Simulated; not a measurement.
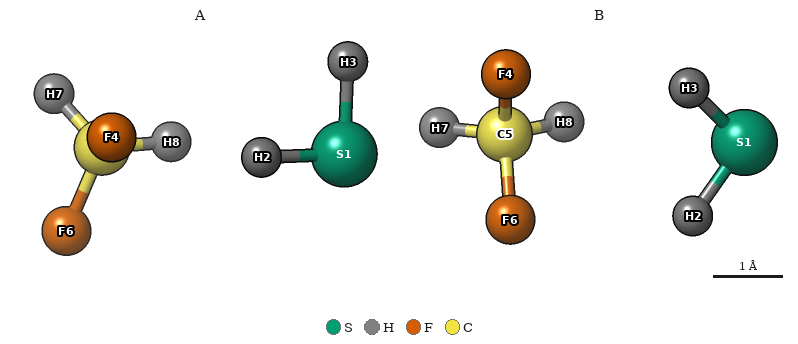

Two geometries of CH$_{4}$F$_{2}$S, drawn at one scale. One is the start of a relaxation, the other its converged end. Style: ball-and-stick. Shown from a free direction.

All numbers below come from an electronic-structure code, RKS PBE0-D4/def2-TZVP. Settings: force threshold 0.005 eV/Å; at most 200 steps.

Which geometry has the lower energy?

Answer. Structure B is the relaxed one. The energy falls by 1.44 kcal/mol in 41 accepted moves (46 points after the start). The largest force component goes from 0.59 to 0.0043 eV/Å. The line search rejected the trial steps at points 17, 20, 23, 35, 38 of the run, counted from 0. The forces were under the threshold at step 43 (counted from 0), but the run went on from there. The largest move after the best rigid fit is that of H2, 1.09 Å. Largest moves by element: H 1.09 Å, F 1.03 Å, S 0.20 Å, C 0.20 Å. Near-neighbour distances that change, for instance: C5–H7 1.115 → 1.093 Å, S1–H2 1.363 → 1.342 Å, F4–C5 1.373 → 1.354 Å.

Limits of the set-up: the start holds two separate molecules, 2.2 Å apart at their closest, whose relative position is a soft coordinate.

The PBE0-D4/def2-TZVP relaxation behind this (8 atoms in its input) needed 70 s of wall time on 4 threads of Arm Neoverse V1. Launch command: `dft run in.yaml --threads 4 --pin off --events-out ev --progress --plain --max-ram 9574MiB`. The host was shared with other jobs. The program was a development build.
